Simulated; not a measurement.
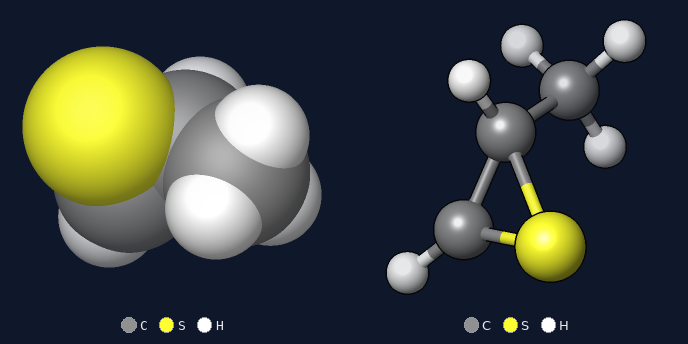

The same structure drawn twice, from different directions.

State: charge +1, singlet. The geometry was computed by an optimisation with PBE0-D4/def2-TZVP. No frequency run is at hand to confirm it as a minimum.

Describe the molecule.

Formula C3H5S(+). This geometry has C1 symmetry. Coordination, clear cases only: 1 C tetrahedral.

Timing: the PBE0-D4/def2-TZVP run behind this (9 atoms in its input) took 27 s of wall time on 2 threads of Arm Neoverse V2. The host was shared with other jobs. The program was a development build.
